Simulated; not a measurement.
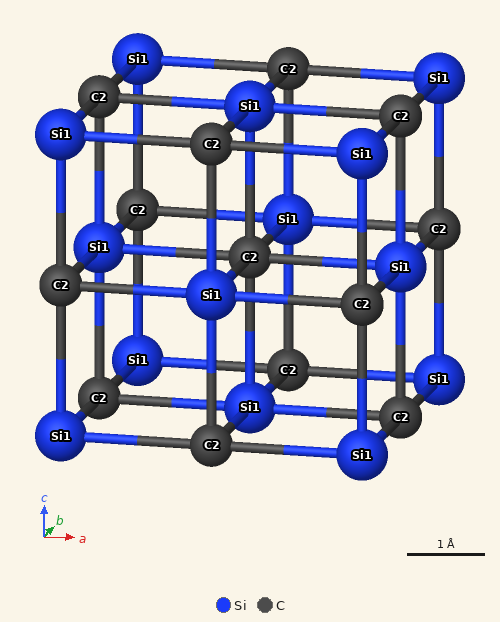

**Figure 1.** The input geometry (ball-and-stick view of the cell 4 times as large as that of the calculation, set on its symmetry axes, seen slightly off an axis; atoms are numbered from 1 in the order of the input). Near neighbours in the crystal (not all of them lie inside the picture): Si has 6 C at 2.03 Å; C has 6 Si at 2.03 Å.

**Single-point calculation, with input and output: SiC**

- system: SiC (Fm-3m, 2 atoms in the cell)
- method: DFT, PBE, plane waves, PAW, no spin polarisation

The structure was built on a prototype by a generator; it need not be a known phase. Figures and captions count atoms from 1; the log counts them from 0 in places.

**What the program printed**
```
scf.n_extra_bands = 6 over 4 filled bands (N_el = 8.0): the run solves 10 bands
Engine: dft, aarch64-unknown-linux-gnu
Pseudopotentials: kind: paw
Pseudopotential: Si, paw, valence charge 4, recommended cutoff 420 eV (normal), Si.paw
Pseudopotential: C, paw, valence charge 4, recommended cutoff 420 eV (normal), C.paw
Functional definition: PBE
  parameter kappa = 0.804
  parameter beta = 0.06672455060314922
  exchange = pbe_x(kappa = kappa, mu = beta*pi^2/3)
  correlation = pbe_c(beta = beta)
Crystal: 2 atoms, lattice volume = 16.752 Å³
Basis set: ecut = 420 eV, 331 PW (Γ), exchange–correlation on 40×40×40 points (8 copies of the dense FFT grid, shifted against one another)
Bands: 10, of which v1, the nominal top of the filled ones, is band 4 counted from 1 (3 counted from 0)
Symmetry: 48 space group operations
Space group: Fm-3m (ITA 225), of the structure as read, at distance tolerance 2.6e-5 Å
k-points: 29 of 512
Non-local potential: Si, projectors of the file, l = 0: 2, l = 1: 2, l = 2: 2
Non-local potential: C, projectors of the file, l = 0: 2, l = 1: 2, l = 2: 1
PAW form: soft (Blöchl's): semilocal exchange-correlation on the pseudo side does not see the compensation charge
PAW one-centre angular grid: Si, 110 points (default); XC on 64 Gauss nodes
PAW one-centre angular grid: C, 110 points (default); XC on 64 Gauss nodes
Initial density: superposition of atomic densities (neutral atoms: chi_scale 0, normalization atom), corrected by the library's trained network
Initial wavefunctions: pseudopotential atomic-orbital guess
Functional: x = pbe(κ = 0.804, μ = 0.2195149727645171), c = pbe(β = 0.06672455060314922)
SCF iter   1: F=—  HF=-885.695070 eV  |F-HF|=—  |Δ(HF+E_count)|=         —  Δρ=5.08e-3  dr2=4.45e-3  ethr=1.77e-3  ⟨swp⟩=5.2  Hψ=1982  notcnv=0
preconditioner: auto → none  [metal: Δε(μ)=0.069 eV  Ē_g=17.317 eV  σ=0.150 eV  W_gap=0.11  n_scr=0 (ndim 8)  ℏωp=25.7 eV  f_vac=0.000  D(μ)=0.31/eV (n_scr^D=0)]
SCF iter   2: F=—  HF=-885.694141 eV  |F-HF|=—  |Δ(HF+E_count)|=   9.29e-4  Δρ=2.15e-3  dr2=7.83e-4  ethr=5.57e-5  ⟨swp⟩=1.0  Hψ=522  notcnv=0
SCF iter   3: F=—  HF=-885.694017 eV  |F-HF|=—  |Δ(HF+E_count)|=   1.25e-4  Δρ=1.33e-4  dr2=1.06e-6  ethr=9.79e-6  ⟨swp⟩=2.2  Hψ=343  notcnv=0
SCF iter   4: F=—  HF=-885.694013 eV  |F-HF|=—  |Δ(HF+E_count)|=   3.86e-6  Δρ=2.96e-5  dr2=1.59e-7  ethr=1.32e-8  ⟨swp⟩=2.0  Hψ=372  notcnv=0
iter 5 did not close the SCF: its close was put off for the readings that it lacked (scf_convergence_deferred on its scf_iter line)
SCF iter   5: F=-885.694013 eV  HF=-885.694013 eV  |F-HF|=2.67e-9  |Δ(HF+E_count)|=   3.96e-8  Δρ=5.07e-6  dr2=4.10e-9  ethr=1.99e-9  ⟨swp⟩=1.9  Hψ=327  notcnv=0
SCF iter   6: F=-885.694013 eV  HF=-885.694013 eV  |F-HF|=8.87e-12  |Δ(HF+E_count)|=  8.71e-10  Δρ=2.86e-7  dr2=1.33e-11  ethr=5.13e-11  ⟨swp⟩=7.2  Hψ=1487  notcnv=0
SCF 1 converged in 6 iterations: F = -885.694013 eV  dr2 = 1.33e-11
  greatest PAW one-centre occupation: 0.646 electrons in one spin orbital (limit 2), on the C atom at site 1 (counted from 0), in its partial waves of l = 0
```

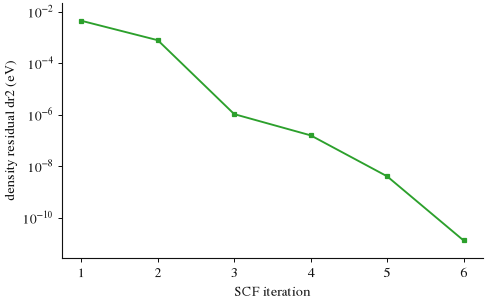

**Figure 2.** Convergence of the self-consistent field: density residual dr2 against the SCF iteration. The residual falls at every step.

```
NSCF: frozen V_eff on 86 k-points
NSCF: frozen V_eff on 72 k-points
SCF converged after 6 iterations
Free energy (F): -885.694013 eV
Harris-Foulkes:  -885.694013 eV  (|F-HF|=8.87e-12)
Internal energy: -885.670399 eV  (E = F + TS)
E sigma→0 (E₀):  -885.682206 eV
Entropy (-TS):   -0.023614 eV (-11.807 meV/atom)
Fermi energy:    13.965902 eV
--- Per-component energies (eV) ---
  E_band       = 54.059832
  E_kinetic    = 138.899598
  E_local      = -53.669469  (includes V_loc(G=0)·N_el)
  E_nonlocal   = 49.687761
  E_hartree    = 19.422131
  E_xc         = -106.427174
  E_vxc        = -110.806657  (∫ρ·V_xc dr)
  E_paw        = -611.697263  (= ΣΔE_a)
  E_vpaw       = -8.895650  (= ΣTr[D̂ρ^β])
  E_aug_tail   = 0.000012  (compensation charges beyond the density's cutoff)
  E_ewald      = -321.885996
  E_smearing   = -0.023614  (= −TS)
  E_closure    = 0.000000  (closes the sum)
  Σ components = -885.694013   (vs F -885.694013, Δ=0.00e0)
--- Forces (eV/Å), atoms counted from 1 ---
  atom   1  Si    -0.00000000     0.00000000     0.00000000
  atom   2  C      0.00000000    -0.00000000    -0.00000000
  max |Σ_I F_I| component: 2.38e-30 eV/Å
--- Stress (GPa, compression-positive) ---
        0.009589       0.000000      -0.000000
        0.000000       0.009589      -0.000000
       -0.000000      -0.000000       0.009589
  P = ⅓ Tr σ = 0.0096 GPa (0.096 kbar)
--- Band table (eV; the first three rows and the last of 29) ---
  k-point 0: bands = ["-4.4012", "13.9426", "13.9426", "13.9426", "21.2393", "22.8803", "22.8803", "22.8803", "26.5537", "26.5537"]
  k-point 1: bands = ["-4.0241", "12.0708", "13.7290", "13.7290", "21.3596", "23.0098", "23.1582", "23.1582", "24.5281", "24.5281"]
  k-point 2: bands = ["-2.9036", "8.5023", "13.3198", "13.3198", "20.4712", "21.2357", "21.2357", "24.3072", "25.9558", "26.3361"]
  k-point 28: bands = ["3.1318", "6.1157", "6.1157", "6.8591", "18.5229", "21.8045", "23.7058", "23.7058", "30.0036", "30.0036"]
--- Löwdin populations: 2 sites ---
  site symbol       q [e]
     0     Si      2.8719
     1      C      5.0144
  spilling = 0.014221 (of n_electrons = 8.000000)
--- Bader charges: 2 sites ---
  site symbol  charge [e]  shift [e]
     0     Si      2.7278     0.0215
     1      C     -2.7278     0.0215
  estimated error of the sums over rays = 5.5e-4 e
```

The run was set up as follows.

**Input**
```yaml
crystal:
  lattice:
    - [0.0, 2.0308346864, 2.0308346864]
    - [2.0308346864, 0.0, 2.0308346864]
    - [2.0308346864, 2.0308346864, 0.0]
  atoms:
    - { symbol: Si, position: [0.0, 0.0, 0.0] }
    - { symbol: C, position: [0.5, 0.5, 0.5] }
basis:
  ecutwfc: 420
kpoints:
  mp_grid: { grid: [8, 8, 8] }
  band_path:
    path:
      - [[0.0, 0.0, 0.0], [0.5, 0.0, 0.5], [0.625, 0.25, 0.625]]
      - [[0.375, 0.375, 0.75], [0.0, 0.0, 0.0], [0.5, 0.5, 0.5], [0.5, 0.25, 0.75], [0.5, 0.0, 0.5]]
    npoints: 14
hamiltonian:
  xc: pbe
scf:
  occupations: { method: fermi_dirac, width: 0.15 }
  n_extra_bands: 6
output:
  forces: true
  stress: true
  eigenvalues: true
  populations: true
  dos: { projected: true, de: 0.02, nscf_kmesh: { grid: [12, 12, 12] } }
  bader: true
  write_density: true
  write_potential: true
  elf: true
  volumetric_format: npy
```

Command:
```bash
dft run input.yaml --threads 1 --pin off --max-ram 2560MiB --backend cpu --events-out ev --progress --plain --runs-dir out
```

**Summary**

| quantity | value |
| --- | --- |
| outcome | converged |
| space group (tolerance 0.01 Å) | Fm-3m (225) |
| electrons treated | 8 |
| free energy | −885.6940 eV |
| Fermi energy | 13.966 eV |
| gap on the k-point mesh | none (metallic) |
| pressure | 0.01 GPa |
| largest force (length of the vector) | under 0.001 eV/Å |
| hardware | 1 thread of Arm Neoverse V1, 24 GiB of memory available, shared host |
| wall time | 17 s |
| peak memory | 0.26 GiB |

**Notes**

These settings are looser than, or depart from, a standard set-up, so the numbers are not reference values for this system. Results for this metal are sensitive to the k-point mesh.
